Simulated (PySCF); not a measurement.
C5H8OSi: spin–spin coupling calculation

The run: spin–spin coupling calculation of C5H8OSi. Method and program: PBE0/6-311G** indirect spin-spin coupling, non-relativistic, gas phase (PySCF 2.14.0).

The run did not end well. The geometry comes from this level: GFN2-xTB.

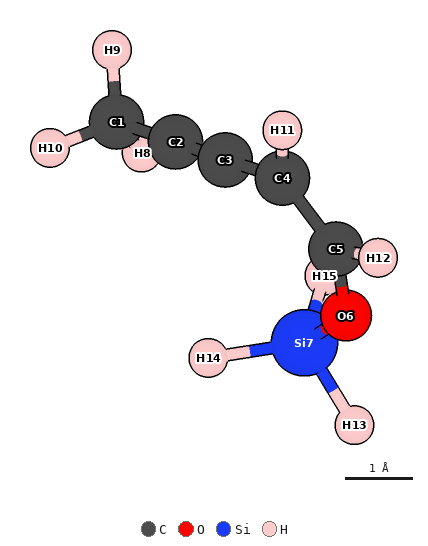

**Figure 1.** The structure (ball-and-stick view, seen at a tilt; atoms are numbered from 1 in the order of the input). Bond lengths as drawn: C–C 1.20 to 1.44 Å, C–H 1.08 to 1.09 Å, C–O 1.34 Å, H–Si 1.46 Å and O–Si 1.63 Å.

The input
```
{"job": {"kind": "j", "xc": "PBE0", "basis": "6-311G**", "scf": {"diis": false, "max_cycle": 85}}, "charge": 0, "multiplicity": 1}
C     -1.623083     0.028879    -2.492315
C     -1.280152    -0.261849    -1.119347
C     -0.971766    -0.491557     0.021845
C     -0.657704    -0.780903     1.362883
C      0.495944    -0.477704     1.963065
O      1.559645     0.141673     1.439046
Si     1.975087     0.759639    -0.007711
H     -1.057449     0.893015    -2.841954
H     -2.688979     0.242289    -2.576357
H     -1.385278    -0.826283    -3.125746
H     -1.420269    -1.287880     1.937589
H      0.652650    -0.737936     3.004750
H      3.309678     1.224239     0.349601
H      1.999303    -0.271604    -1.043677
H      1.087959     1.853971    -0.399240
```

The first line tells a small driver script what to run in PySCF; the rest is the geometry in Å.

Machine: 1 CPU thread, shared host.

Run as:
```bash
OMP_NUM_THREADS=1 python <driver script> task.json out
```

The program's output
```
final grid: 122152 points
cycle   1  E = -559.5421211586  dE =  9.980e-01  |g| = 6.687e-01  |ddm| = 3.393e+00
cycle   2  E = -559.4664799656  dE =  7.564e-02  |g| = 9.360e-01  |ddm| = 1.371e+00
cycle   3  E = -559.3067708592  dE =  1.597e-01  |g| = 1.409e+00  |ddm| = 1.748e+00
cycle   4  E = -558.3279000723  dE =  9.789e-01  |g| = 2.482e+00  |ddm| = 3.740e+00
cycle   5  E = -557.0578352821  dE =  1.270e+00  |g| = 3.936e+00  |ddm| = 4.618e+00
cycle   6  E = -545.0792138326  dE =  1.198e+01  |g| = 5.168e+00  |ddm| = 1.632e+01
cycle   7  E = -426.3113007967  dE =  1.188e+02  |g| = 2.223e+01  |ddm| = 4.193e+01
cycle   8  E = -248.0392028777  dE =  1.783e+02  |g| = 2.070e+01  |ddm| = 1.260e+02
cycle   9  E = -209.1827453351  dE =  3.886e+01  |g| = 3.526e+01  |ddm| = 1.331e+02
cycle  10  E = -89.1357510198  dE =  1.200e+02  |g| = 2.382e+01  |ddm| = 8.991e+01
[... 65 cycles left out ...]
cycle  76  E = -89.9410246551  dE =  5.037e+01  |g| = 2.413e+01  |ddm| = 8.706e+01
cycle  77  E = -140.3126094064  dE = -5.037e+01  |g| = 3.878e+01  |ddm| = 8.706e+01
cycle  78  E = -89.9410246551  dE =  5.037e+01  |g| = 2.413e+01  |ddm| = 8.706e+01
cycle  79  E = -140.3126094064  dE = -5.037e+01  |g| = 3.878e+01  |ddm| = 8.706e+01
cycle  80  E = -89.9410246551  dE =  5.037e+01  |g| = 2.413e+01  |ddm| = 8.706e+01
cycle  81  E = -140.3126094064  dE = -5.037e+01  |g| = 3.878e+01  |ddm| = 8.706e+01
cycle  82  E = -89.9410246551  dE =  5.037e+01  |g| = 2.413e+01  |ddm| = 8.706e+01
cycle  83  E = -140.3126094064  dE = -5.037e+01  |g| = 3.878e+01  |ddm| = 8.706e+01
cycle  84  E = -89.9410246551  dE =  5.037e+01  |g| = 2.413e+01  |ddm| = 8.706e+01
cycle  85  E = -140.3126094064  dE = -5.037e+01  |g| = 3.878e+01  |ddm| = 8.706e+01
SCF not converged, last energy = -140.3126094064
```

Outcome

- outcome: not converged
- total energy: −140.312609 hartree
- HOMO: −156.18 eV
- LUMO: −153.91 eV
- dipole moment: 457.74 D
- wall time: 1.8 min
- peak memory: 0.71 GiB

What went wrong

Some settings of this run were drawn to be unusual or wrong. The run did not converge. At least one of its steps failed, so the values that rest on that step are not results.

Hardware: one thread of Intel Xeon Platinum 8488C. The machine was shared with other jobs.
